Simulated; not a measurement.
# One shape, several levels: NH+ (SMILES [NH+])

Wanted: a comparison of 6 runs (UPBE/3-21G, USVWN5/3-21G, U-r2SCAN/6-311G**, U-r2SCAN0/6-311G**, UPBE0/6-311G**, UCCSD(T)/3-21G) of NH+. 

The results are computed with an electronic-structure code.

8 further runs of the same task are left out: 2 that didn't finish, 6 set aside as unsound or not needed.

**1. The molecule**

NH+: 2 atoms, total charge +1, spin state doublet. SMILES: `[NH+]`. The H2–N1 distance was set to 2.732 Å, away from the relaxed value.

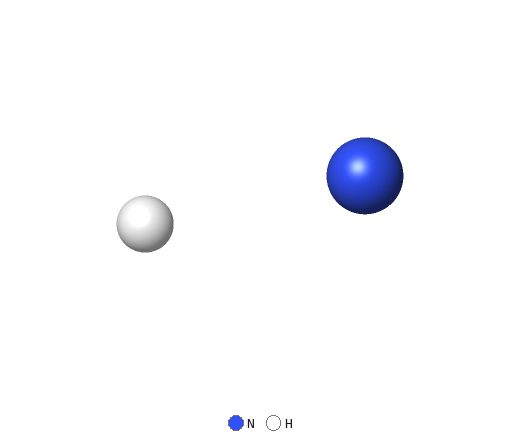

The structure, seen from a chosen angle (nitrogen blue, hydrogen white).

**2. A single-point energy at UPBE/3-21G (run 1)**

Input file in.yaml:

```yaml
crystal:
  periodic: [false, false, false]
  atoms:
    - {symbol: N, position_ang: [0.000000, 0.000000, -1.638950]}
    - {symbol: H, position_ang: [0.000000, 0.000000, 1.092650]}
basis:
  gaussian: {orbitals: 3-21G.json}
total_charge: 1
hamiltonian: {xc: pbe}
accuracy: high
magnetization: {spin_polarized: true, initial_magnetization: 1}
```

The basis set 3-21G is read from a file made from the Basis Set Exchange's data (not shown).

Started as:

```bash
$ dft run in.yaml --threads 1 --pin off --max-ram 2610MiB --events-out events.jsonl --progress --plain --runs-dir runs
```

Log:

```text
Warning: RAYON_NUM_THREADS=1 ignored (pool sized by the plan → 1); use --threads N
Functional definition: PBE
  name "PBE"
  parameter kappa = 0.804
  parameter beta = 0.06672455060314922
  exchange = pbe_x(kappa = kappa, mu = beta*pi^2/3)
  correlation = pbe_c(beta = beta)
204 factors; integrals over basis functions are off by at most 3.1e-9 eV
mean field evaluation 1: about -1469.7709 eV, gradient 2.7e1 eV
mean field evaluation 2: about -1445.6853 eV, gradient 4.1e1 eV
mean field evaluation 4: about -1473.0668 eV, gradient 7.3e0 eV
mean field evaluation 8: about -1473.0668 eV, gradient 7.3e0 eV
mean field evaluation 16: about -1476.5211 eV, gradient 6.2e-1 eV
mean field evaluation 32: about -1476.5876 eV, gradient 1.1e-7 eV
mean field evaluation 64: about -1475.8673 eV, gradient 1.4e-5 eV
mean field evaluation 96: about -1475.6347 eV, gradient 4.7e-1 eV
mean field evaluation 128: about -1475.7816 eV, gradient 2.1e0 eV
mean field -1476.58759614 eV, -54.2635932912 hartree, gradient 2.1e-8 eV, S^2 1.750457; 11 other end points of the search recorded, 0 dependent functions left out
reference -1476.58759765 eV, -54.2635933465 hartree; 4, 3 occupied and 7, 8 virtual orbitals, 204 factors
Total energy: -1476.58759765 eV, -54.2635933465 hartree
```

Run time: 2.3 s. Hardware: 1 thread of Arm Neoverse V1, shared host.

**3. The energy at USVWN5/3-21G (run 2)**

Input file input.yaml:

```yaml
crystal:
  periodic: [false, false, false]
  atoms:
    - {symbol: N, position_ang: [0.000000, 0.000000, -1.638950]}
    - {symbol: H, position_ang: [0.000000, 0.000000, 1.092650]}
basis:
  gaussian: {orbitals: 3-21G.json}
total_charge: 1
magnetization: {spin_polarized: true, initial_magnetization: 1}
hamiltonian: {xc: {name: SVWN5}}
accuracy: high
```

The basis set 3-21G is read from a file made from the Basis Set Exchange's data (not shown).

Started as:

```bash
$ dft run input.yaml --threads 1 --pin off --max-ram 2610MiB --events-out events.jsonl --progress --plain --runs-dir runs
```

Log:

```text
Warning: RAYON_NUM_THREADS=1 ignored (pool sized by the plan → 1); use --threads N
Functional definition: SVWN5
  name "SVWN5"
  exchange = slater_x
  correlation = vwn5_c
204 factors; integrals over basis functions are off by at most 3.1e-9 eV
mean field evaluation 1: about -1458.5720 eV, gradient 2.8e1 eV
mean field evaluation 2: about -1433.7589 eV, gradient 4.3e1 eV
mean field evaluation 4: about -1462.1902 eV, gradient 6.8e0 eV
mean field evaluation 8: about -1462.1902 eV, gradient 6.8e0 eV
mean field evaluation 16: about -1464.8313 eV, gradient 2.0e0 eV
mean field evaluation 32: about -1465.1320 eV, gradient 1.4e-6 eV
mean field evaluation 64: about -1463.3927 eV, gradient 1.6e0 eV
mean field -1465.13196479 eV, -53.8426066040 hartree, gradient 1.6e-8 eV, S^2 1.750466; 6 other end points of the search recorded, 0 dependent functions left out
reference -1465.13196595 eV, -53.8426066466 hartree; 4, 3 occupied and 7, 8 virtual orbitals, 204 factors
Total energy: -1465.13196595 eV, -53.8426066466 hartree
```

Run time: 0.95 s. Hardware: 1 thread of Arm Neoverse V1, shared host.

Runs 3 to 5 aren't shown in full; the table further down has their settings and results.

**4. A single-point energy at UCCSD(T)/3-21G (run 6)**

Input file in.yaml:

```yaml
crystal:
  periodic: [false, false, false]
  atoms:
    - symbol: N
      position_ang: [0.000000, 0.000000, -1.638950]
    - symbol: H
      position_ang: [0.000000, 0.000000, 1.092650]
basis:
  gaussian:
    orbitals: 3-21G.json
total_charge: 1
magnetization:
  spin_polarized: true
  initial_magnetization: 1
correlation:
  method: ccsd_t
  frozen_orbitals: {H: 0, "N": 1}
accuracy: high
scf:
  omitted_lower_state_checks: [cluster_reference, increment]
```

The basis set 3-21G is read from a file made from the Basis Set Exchange's data (not shown).

Started as:

```bash
$ dft run in.yaml --threads 1 --pin off --max-ram 2610MiB --events-out events.jsonl --progress --plain --runs-dir runs
```

Log:

```text
Warning: RAYON_NUM_THREADS=1 ignored (pool sized by the plan → 1); use --threads N
[... 19 lines left out ...]
1 core orbitals not correlated: weight in the atoms' cores, before any rotation towards them, 1.000 or more for the frozen orbitals, at most 0.000 for the correlated occupied ones
[... 45 lines left out ...]
Total energy: -1473.54288260 eV, -54.1517021322 hartree
Checks for a lower state left out: cluster_reference, increment
```

Wall time 0.34 s (1 thread of Arm Neoverse V1, shared host).

**5. All runs side by side**

| run | level | frozen core orbitals | energy (Eh) | ⟨S²⟩ | wall time |
| --- | --- | --- | --- | --- | --- |
| 1 | UPBE/3-21G | – | -54.263593 | 1.750 | 2.3 s |
| 2 | USVWN5/3-21G | – | -53.842607 | 1.750 | 0.95 s |
| 3 | U-r2SCAN/6-311G** | – | -54.600575 | 1.756 | 6.6 s |
| 4 | U-r2SCAN0/6-311G** | – | -54.587611 | 1.757 | 6.6 s |
| 5 | UPBE0/6-311G** | – | -54.559622 | 1.754 | 2.4 s |
| 6 | UCCSD(T)/3-21G | 1 | -54.151702 | 1.752 | 0.34 s |

**6. Results**

| quantity | value |
| --- | --- |
| run 6: total energy | -54.15170 Eh |
| run 6: correlation energy (1 core orbital frozen) | -58.8 mEh |
| run 6: (T) correction | -9.34 mEh |
| run 6: ⟨S²⟩ of the reference determinant | 1.752 |
| run 6: T1 diagnostic | 0.125 |

In words: Totals of different functionals can't be ranked against each other. Spin contamination of the reference: run 4 ⟨S²⟩ = 1.76, run 3 ⟨S²⟩ = 1.76, run 5 ⟨S²⟩ = 1.75, run 6 ⟨S²⟩ = 1.75, run 2 ⟨S²⟩ = 1.75, run 1 ⟨S²⟩ = 1.75. Where it is this large, the reference is a mixture of spin states, and values that rest on it are in doubt. All runs together took 19 s, the longest 6.6 s.
